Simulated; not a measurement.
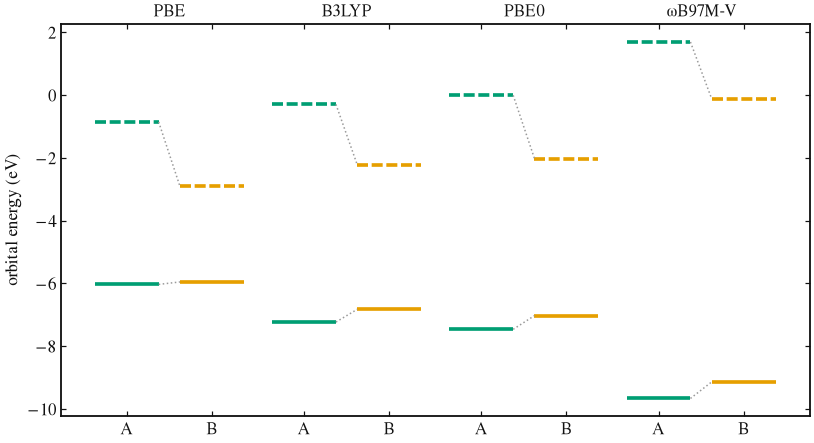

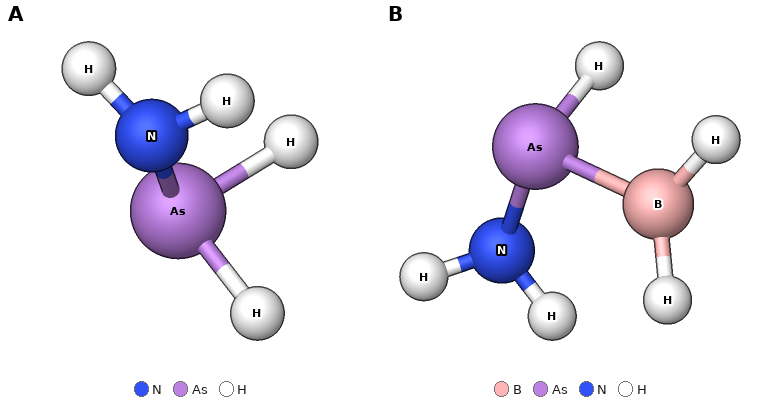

One change: A, AsNH₄ (SMILES N[AsH2]), becomes B, BAsNH₅ (SMILES B[AsH]N). H on As is replaced by BH₂. HOMO (solid) and LUMO (dashed) computed in def2-TZVPP at PBE0-D4/def2-TZVP geometries, both minima by their frequencies, gas phase. Empty levels above zero depend strongly on the basis.

> What does the change do to HOMO and LUMO?

PBE: the HOMO rises by 0.08 eV, the LUMO falls by 2.05 eV, and the separation goes from 5.18 to 3.04 eV. B3LYP: the HOMO rises by 0.41 eV, the LUMO falls by 1.92 eV, and the separation goes from 6.94 to 4.61 eV. PBE0: the HOMO rises by 0.44 eV, the LUMO falls by 2.01 eV, and the separation goes from 7.46 to 5.01 eV. ωB97M-V: the HOMO rises by 0.53 eV, the LUMO falls by 1.81 eV, and the separation goes from 11.36 to 9.02 eV.

> Do the functionals agree on the effect?

They agree on the direction for both levels; the HOMO shift lies between 0.08 and 0.53 eV and the LUMO shift between −2.05 and −1.81 eV, while the separations themselves differ by up to 6.2 eV between functionals.
